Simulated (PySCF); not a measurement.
**A workflow on Cl2H2Si (SMILES [H][Si]([H])(Cl)Cl)**

Aim: a single-point energy (HF-D4/cc-pVDZ-F12), then the energy (MP2/6-31+G**) of Cl2H2Si. 

The calculation is run with PySCF 2.14.0.

### Step 1. The molecule

Cl2H2Si: 5 atoms, total charge 0, spin state singlet. SMILES: `[H][Si]([H])(Cl)Cl`. The shape comes from GFN2-xTB, which is rough for such elements, and wasn't checked as a minimum.

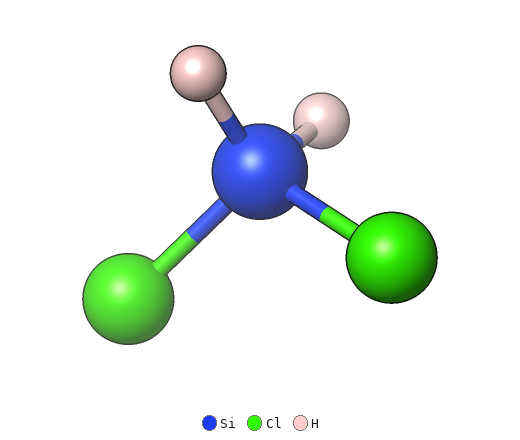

The structure, seen from a chosen angle (silicon blue, chlorine green, hydrogen pink).

### Step 2. The energy at HF-D4/cc-pVDZ-F12 (max memory mb 1860) (run 4)

Input file start.xyz:

```xyz
5
Cl2H2Si
Si    -0.114410     0.000100    -0.080100
Cl    -0.106910    -0.020950     1.929170
Cl     1.776060     0.014740    -0.761640
H     -0.781060     1.211900    -0.531030
H     -0.773670    -1.205780    -0.556400
```

Input file input.py:

```python
# SiCl2H2
from pyscf import gto

mol = gto.M(
    atom='start.xyz',
    basis='cc-pvdz-f12',
    verbose=4,
    max_memory=1860,
    charge=0,
)

mf = mol.RHF()
mf.disp = 'd4'
mf.kernel()

e_final = mf.e_tot
print('E(%s) = %.9f' % ('HF', e_final))
```

The run is started by

```console
$ OMP_NUM_THREADS=1 python input.py
```

Log:

```text
PySCF version 2.14.0

[INPUT] num. atoms = 5
[INPUT] num. electrons = 50
[INPUT] charge = 0
[INPUT] spin (= nelec alpha-beta = 2S) = 0
[INPUT] symmetry False subgroup None
[INPUT] Mole.unit = angstrom
[INPUT] Symbol           X                Y                Z      unit          X                Y                Z       unit  Magmom
[INPUT]  1 Si    -0.114410000000   0.000100000000  -0.080100000000 AA   -0.216203565911   0.000188972612  -0.151367062578 Bohr   0.0
[INPUT]  2 Cl    -0.106910000000  -0.020950000000   1.929170000000 AA   -0.202030619977  -0.039589762310   3.645602947727 Bohr   0.0
[INPUT]  3 Cl     1.776060000000   0.014740000000  -0.761640000000 AA    3.356266980795   0.027854563076  -1.439291005514 Bohr   0.0
[INPUT]  4 H     -0.781060000000   1.211900000000  -0.531030000000 AA   -1.475989486853   2.290159090360  -1.003501263928 Bohr   0.0
[INPUT]  5 H     -0.773670000000  -1.205780000000  -0.556400000000 AA   -1.462024410792  -2.278593966478  -1.051443615708 Bohr   0.0

nuclear repulsion = 195.016514085558
number of shells = 13
number of NR pGTOs = 223
number of NR cGTOs = 135
basis = cc-pvdz-f12
ecp = {}

******** <class 'pyscf.scf.hf.RHF'> ********
method = RHF
initial guess = minao
damping factor = 0
level_shift factor = 0
DIIS = <class 'pyscf.scf.diis.CDIIS'>
diis_start_cycle = 1
diis_space = 8
diis_damp = 0
SCF conv_tol = 1e-09
SCF conv_tol_grad = None
SCF max_cycles = 50
direct_scf = True
direct_scf_tol = 1e-13
Set gradient conv threshold to 3.16228e-05
Initial guess from minao.
Calc dispersion correction with DFTD4.
Parameters: xc=hf, atm=True
init E= -1209.4827055475
  HOMO = -0.357246612640033  LUMO = 0.0393292652752589  gap/eV = 10.79138
cycle= 1 E= -1209.21993702611  delta_E= 0.263  |g|= 0.371  |ddm|= 1.54
  HOMO = -0.464792433965798  LUMO = 0.0376204411788389  gap/eV = 13.67135
cycle= 2 E= -1209.25917109448  delta_E= -0.0392  |g|= 0.196  |ddm|= 0.474
  HOMO = -0.456122618649437  LUMO = 0.0485175987262658  gap/eV = 13.73196
cycle= 3 E= -1209.26769648389  delta_E= -0.00853  |g|= 0.0295  |ddm|= 0.14
  HOMO = -0.45457764873284  LUMO = 0.0497147000721348  gap/eV = 13.72249
cycle= 4 E= -1209.2681202675  delta_E= -0.000424  |g|= 0.00788  |ddm|= 0.0475
  HOMO = -0.455173764547358  LUMO = 0.0495011818472613  gap/eV = 13.73290
cycle= 5 E= -1209.26815300582  delta_E= -3.27e-05  |g|= 0.00157  |ddm|= 0.0136
  HOMO = -0.455338289114695  LUMO = 0.0494830938774866  gap/eV = 13.73689
cycle= 6 E= -1209.26815475059  delta_E= -1.74e-06  |g|= 0.000576  |ddm|= 0.00319
  HOMO = -0.455331564681694  LUMO = 0.0494791206303871  gap/eV = 13.73660
cycle= 7 E= -1209.26815497645  delta_E= -2.26e-07  |g|= 0.00015  |ddm|= 0.00132
  HOMO = -0.455330331636442  LUMO = 0.0494848241591464  gap/eV = 13.73672
cycle= 8 E= -1209.26815499322  delta_E= -1.68e-08  |g|= 2.88e-05  |ddm|= 0.000422
  HOMO = -0.455329879509678  LUMO = 0.0494850657936796  gap/eV = 13.73671
cycle= 9 E= -1209.26815499377  delta_E= -5.54e-10  |g|= 5.73e-06  |ddm|= 7.22e-05
  HOMO = -0.45533002557928  LUMO = 0.0494852251862504  gap/eV = 13.73672
Extra cycle  E= -1209.26815499379  delta_E= -2.41e-11  |g|= 2.32e-06  |ddm|= 1.07e-05
converged SCF energy = -1209.26815499379
E(HF) = -1209.268154994
```

Run time: 14 s. Hardware: 1 thread of Intel Xeon at 2.50GHz (Skylake/Cascade Lake), shared host; peak memory 0.48 GiB.

### Step 3. The energy at MP2/6-31+G(d,p) (Cartesian functions, max memory mb 1860) (run 6)

Input file input.py:

```python
# SiCl2H2
from pyscf import gto, scf, mp

mol = gto.M(
    atom=[
    ('Si', (-0.114410, 0.000100, -0.080100)),
    ('Cl', (-0.106910, -0.020950, 1.929170)),
    ('Cl', (1.776060, 0.014740, -0.761640)),
    ('H', (-0.781060, 1.211900, -0.531030)),
    ('H', (-0.773670, -1.205780, -0.556400)),
],
    charge=0,
    cart=True,
    max_memory=1860,
    basis='6-31+g**',
    verbose=4,
)

mf = scf.RHF(mol)
mf.kernel()

pt = mp.MP2(mf, frozen=15).run()
e_final = pt.e_tot
print('E(%s) = %.9f' % ('MP2', e_final))
```

The run is started by

```console
$ OMP_NUM_THREADS=1 python input.py
```

Log:

```text
PySCF version 2.14.0

[INPUT] num. atoms = 5
[INPUT] num. electrons = 50
[INPUT] charge = 0
[INPUT] spin (= nelec alpha-beta = 2S) = 0
[INPUT] symmetry False subgroup None
[INPUT] Mole.unit = angstrom
[INPUT] Cartesian GTO integrals (6d 10f)
[INPUT] Symbol           X                Y                Z      unit          X                Y                Z       unit  Magmom
[INPUT]  1 Si    -0.114410000000   0.000100000000  -0.080100000000 AA   -0.216203565911   0.000188972612  -0.151367062578 Bohr   0.0
[INPUT]  2 Cl    -0.106910000000  -0.020950000000   1.929170000000 AA   -0.202030619977  -0.039589762310   3.645602947727 Bohr   0.0
[INPUT]  3 Cl     1.776060000000   0.014740000000  -0.761640000000 AA    3.356266980795   0.027854563076  -1.439291005514 Bohr   0.0
[INPUT]  4 H     -0.781060000000   1.211900000000  -0.531030000000 AA   -1.475989486853   2.290159090360  -1.003501263928 Bohr   0.0
[INPUT]  5 H     -0.773670000000  -1.205780000000  -0.556400000000 AA   -1.462024410792  -2.278593966478  -1.051443615708 Bohr   0.0

nuclear repulsion = 195.016514085558
number of shells = 36
number of NR pGTOs = 182
number of NR cGTOs = 79
basis = 6-31+g**
ecp = {}

******** <class 'pyscf.scf.hf.RHF'> ********
method = RHF
initial guess = minao
damping factor = 0
level_shift factor = 0
DIIS = <class 'pyscf.scf.diis.CDIIS'>
diis_start_cycle = 1
diis_space = 8
diis_damp = 0
SCF conv_tol = 1e-09
SCF conv_tol_grad = None
SCF max_cycles = 50
direct_scf = True
direct_scf_tol = 1e-13
Set gradient conv threshold to 3.16228e-05
[... 1 set-up line as earlier in the session ...]
init E= -1209.36431537843
  HOMO = -0.356238208163681  LUMO = 0.0475894922098687  gap/eV = 10.98871
cycle= 1 E= -1209.09460546732  delta_E= 0.27  |g|= 0.364  |ddm|=    2
  HOMO = -0.4654831308895  LUMO = 0.047369388393091  gap/eV = 13.95543
cycle= 2 E= -1209.13626776182  delta_E= -0.0417  |g|= 0.15  |ddm|=  0.7
  HOMO = -0.459232998640619  LUMO = 0.0596214442493024  gap/eV = 14.11875
cycle= 3 E= -1209.14308288833  delta_E= -0.00682  |g|= 0.025  |ddm|= 0.215
  HOMO = -0.457846865960011  LUMO = 0.0602919243467019  gap/eV = 14.09927
cycle= 4 E= -1209.14345937692  delta_E= -0.000376  |g|= 0.00379  |ddm|= 0.0648
  HOMO = -0.458599625026109  LUMO = 0.0601877417353325  gap/eV = 14.11692
cycle= 5 E= -1209.14346998993  delta_E= -1.06e-05  |g|= 0.000931  |ddm|= 0.0128
  HOMO = -0.458542817658837  LUMO = 0.0601996146610978  gap/eV = 14.11570
cycle= 6 E= -1209.1434706995  delta_E= -7.1e-07  |g|= 0.000228  |ddm|= 0.0039
  HOMO = -0.458560485664021  LUMO = 0.0602006422833144  gap/eV = 14.11621
cycle= 7 E= -1209.14347073987  delta_E= -4.04e-08  |g|= 4.37e-05  |ddm|= 0.000957
  HOMO = -0.458553870369721  LUMO = 0.060201806676613  gap/eV = 14.11606
cycle= 8 E= -1209.14347074134  delta_E= -1.47e-09  |g|= 8.88e-06  |ddm|= 0.000148
  HOMO = -0.458554956870677  LUMO = 0.0602018364274892  gap/eV = 14.11609
cycle= 9 E= -1209.14347074139  delta_E= -4.84e-11  |g|= 1.91e-06  |ddm|= 2.77e-05
  HOMO = -0.458554673134787  LUMO = 0.0602019016971715  gap/eV = 14.11609
Extra cycle  E= -1209.1434707414  delta_E= -1.11e-11  |g|= 6.47e-07  |ddm|= 4.98e-06
converged SCF energy = -1209.1434707414

******** <class 'pyscf.mp.mp2.RMP2'> ********
nocc = 10, nmo = 64
frozen orbitals 15
E(RMP2) = -1209.49331706983  E_corr = -0.349846328432668
E(SCS-RMP2) = -1209.48946597473  E_corr = -0.345995233328009
E_corr(same-spin) = -0.0851773393744532
E_corr(oppo-spin) = -0.264668989058215
E(MP2) = -1209.493317070
```

Run time: 4.8 s. Hardware: 1 thread of Intel Xeon at 2.50GHz (Skylake/Cascade Lake), shared host; peak memory 0.17 GiB.

### Step 4. What came out

| quantity | value |
| --- | --- |
| run 4, HF-D4/cc-pVDZ-F12: total energy | -1209.26815 Eh |
| run 4, HF-D4/cc-pVDZ-F12: dipole moment | 1.25 D |
| run 4, HF-D4/cc-pVDZ-F12: HOMO energy | -12.39 eV |
| run 4, HF-D4/cc-pVDZ-F12: LUMO energy | 1.35 eV |
| run 4, HF-D4/cc-pVDZ-F12: HOMO–LUMO gap | 13.74 eV |
| run 4, HF-D4/cc-pVDZ-F12: dispersion energy | -40.31 kJ/mol |
| run 6, MP2/6-31+G**: total energy | -1209.49332 Eh |
| run 6, MP2/6-31+G**: dipole moment (Hartree–Fock density) | 1.72 D |
| run 6, MP2/6-31+G**: HOMO energy (Hartree–Fock orbitals) | -12.48 eV |
| run 6, MP2/6-31+G**: LUMO energy (Hartree–Fock orbitals) | 1.64 eV |
| run 6, MP2/6-31+G**: HOMO–LUMO gap (Hartree–Fock orbitals) | 14.12 eV |
| run 6, MP2/6-31+G**: correlation energy (15 core orbitals frozen) | -349.8 mEh |

Mulliken charges (run 6, MP2/6-31+G**) of the mean-field density run from -0.28 on Cl3 to +0.83 on Si1; in a basis this large or diffuse they mean little.
